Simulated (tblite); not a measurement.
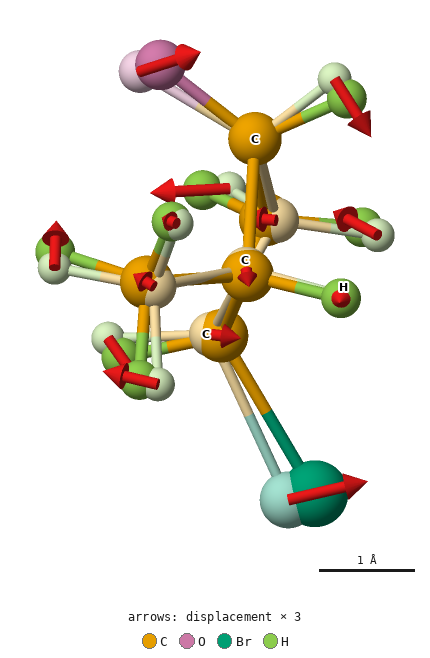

This is a relaxation of C5H8BrO (multiplicity 2). The starting structure is drawn faded, the final one solid; red arrows show the displacements, magnified 3 times. The two geometries are superimposed by the best rigid fit.

Style: ball-and-stick. Shown from a free direction.

Level of theory: tblite 0.8.0, GFN2-xTB geometry optimisation, gas phase. 

> Describe the change and its energy.

The energy falls by 0.436 eV in 54 geometry steps. The O atom moves most after the best rigid fit: 0.30 Å. By element the largest moves are O 0.30 Å, Br 0.29 Å, H 0.29 Å, C 0.12 Å. Some distances before and after: C–O 1.412 → 1.275 Å, C–C 1.581 → 1.670 Å, C–C 1.550 → 1.518 Å, C–H 1.091 → 1.110 Å. Bond angles that change, for instance: C–C–H 114.7° → 102.3°, O–C–C 112.1° → 120.3°, C–C–C 87.5° → 94.0°.

Time and hardware: the GFN2-xTB geometry optimisation behind this (15 atoms in its input) needed 0.36 s on one thread of Arm Neoverse V1, with a peak memory of 0.17 GiB. The host was shared, so the time is rough.
